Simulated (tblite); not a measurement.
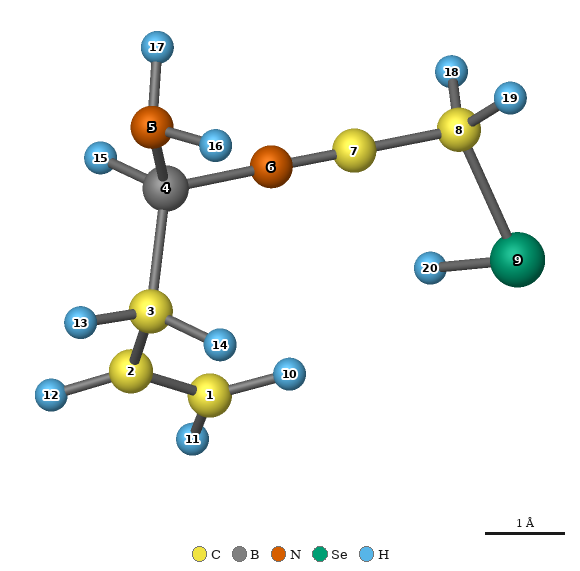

C5H11BN2Se, before the relaxation. A ball-and-stick model, seen from a free direction.

The calculation used tblite 0.8.0, GFN2-xTB geometry optimisation, gas phase.

```xyz
20

C    -1.5342    1.5625   -0.8868
C    -2.0341    0.3421   -1.1021
C    -1.1211   -0.8554   -1.2896
B    -0.5491   -1.3976    0.0988
N     0.0052   -2.8273   -0.0794
N     0.5264   -0.5082    0.6033
C     1.3695    0.1942    0.9893
C     2.4314    1.0823    1.4849
Se    2.3299    2.7799    0.5531
H    -0.4774    1.7436   -0.8458
H    -2.2231    2.4018   -0.7616
H    -3.1086    0.1963   -1.1507
H    -1.7274   -1.6610   -1.7589
H    -0.2930   -0.5935   -1.9848
H    -1.4295   -1.4326    0.9172
H     0.8599   -2.7635   -0.6715
H     0.3125   -3.1760    0.8515
H     2.2975    1.2346    2.5708
H     3.4132    0.6150    1.2954
H     0.9469    3.0736    1.1638
```

**Predict the outcome.**

The atom that moves furthest after the best rigid fit is H12 (1.86 Å). Largest moves by element: H 1.86 Å, C 0.83 Å, Se 0.75 Å, N 0.62 Å, B 0.35 Å. Near-neighbour distances that change, for instance: B4–N6 1.484 → 1.563 Å, C8–Se9 1.939 → 2.015 Å, B4–N5 1.544 → 1.472 Å, Se9–H20 1.540 → 1.471 Å. Bond angles that change, for instance: B4–N6–C7 179.5° → 159.0°, B4–N5–H16 107.7° → 118.2°, C3–B4–N6 110.6° → 102.9°. Among other motions, groups turn about C2–C3 by about 50°, C3–B4 by about 40°, C8–Se9 by about 25°. The energy falls by 12.9 kcal/mol in 182 geometry steps. Cost: 2 s on 1 thread of Intel(R) Xeon(R) Processor @ 2.70GHz, with other jobs on the host.

History of the run:

| step | E − E(0), kcal/mol |
| --- | --- |
| 0 | 0.00 |
| 1 | -4.78 |
| 2 | -5.71 |
| 3 | -7.04 |
| 4 | -7.56 |
| 5 | -7.93 |
| 6 | -8.43 |
| 7 | -8.66 |
| 8 | -8.85 |
| 9 | -8.93 |
| 10 | -9.00 |
| 19 | -9.52 |
| 28 | -10.14 |
| 37 | -10.51 |
| 46 | -10.96 |
| 55 | -11.18 |
| 64 | -11.26 |
| 73 | -11.41 |
| 82 | -11.56 |
| 91 | -11.67 |
| 101 | -11.80 |
| 110 | -11.99 |
| 119 | -12.51 |
| 128 | -12.66 |
| 137 | -12.69 |
| 146 | -12.76 |
| 155 | -12.82 |
| 164 | -12.86 |
| 173 | -12.87 |
| 182 | -12.88 |

The structure at the end:

```xyz
20

C    -1.1293    1.7871   -1.0512
C    -1.5436    0.6460   -0.5037
C    -1.1845   -0.7037   -0.9879
B    -0.5539   -1.7399    0.1467
N     0.4114   -2.6717   -0.4599
N     0.2514   -0.7827    1.0834
C     0.9868    0.0475    1.3983
C     1.8545    1.1227    1.7112
Se    2.1398    2.2425    0.0603
H    -0.5789    1.7898   -1.9815
H    -1.4479    2.7498   -0.6815
H    -2.1719    0.6782    0.3792
H    -2.0900   -1.1981   -1.3425
H    -0.5022   -0.6188   -1.8348
H    -1.3533   -2.2631    0.8489
H     1.1656   -2.2867   -1.0062
H     0.7374   -3.4500    0.0891
H     1.4226    1.7658    2.4810
H     2.8424    0.7746    2.0186
H     0.7386    2.1213   -0.3705
```

The end point in the same view:

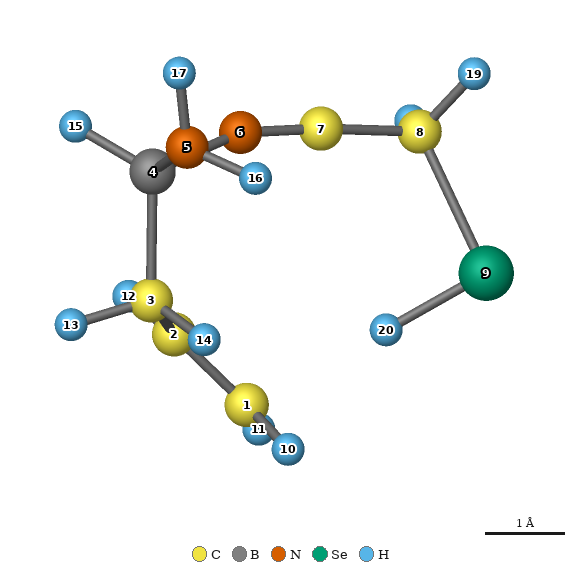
